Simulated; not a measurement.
# SnCl₂: infrared and Raman lines

A single layer of SnCl₂ with a hexagonal cell, 3.0 Å from its lowest to its highest nuclei, with a = 4.297 Å in the plane. Zone-centre modes computed with PBE by linear response (a plane-wave cutoff of 420 eV and 9 × 9 × 1 k-points). Each line is drawn with a width of 4 cm⁻¹, chosen for the plot; the lines are those of transverse modes.

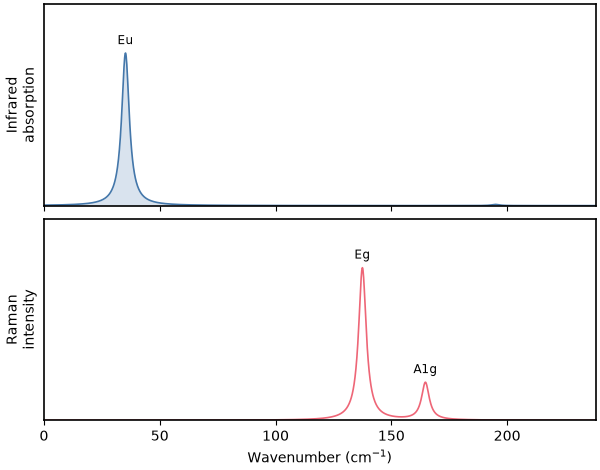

Of the 9 modes at the zone centre three are acoustic. The other 6 lie at four frequencies. Only the Eu mode at 35.2 cm⁻¹ shows in the infrared spectrum. The strongest Raman line is the Eg one at 137.5 cm⁻¹. The crystal has a centre of inversion, so no mode shows in both spectra. Away from the zone centre this structure has imaginary frequencies with PBE, so it isn't stable at this level.

| frequency (cm⁻¹) | modes | symmetry | infrared (strongest = 100) | Raman (strongest = 100) |
| --- | --- | --- | --- | --- |
| 35.2 | 2 | Eu | 100 | 0 |
| 137.5 | 2 | Eg | 0 | 100 |
| 164.7 | 1 | A1g | 0 | 24 |
| 194.9 | 1 | A2u | 0.8 | 0 |

Measured cost: 2.2 min on 8 threads of Arm Neoverse V2, shared host (DFPT phonons and Raman tensors, PBE, SnCl2, 3 atoms, k-mesh 9×9×1, cutoff 420 eV).
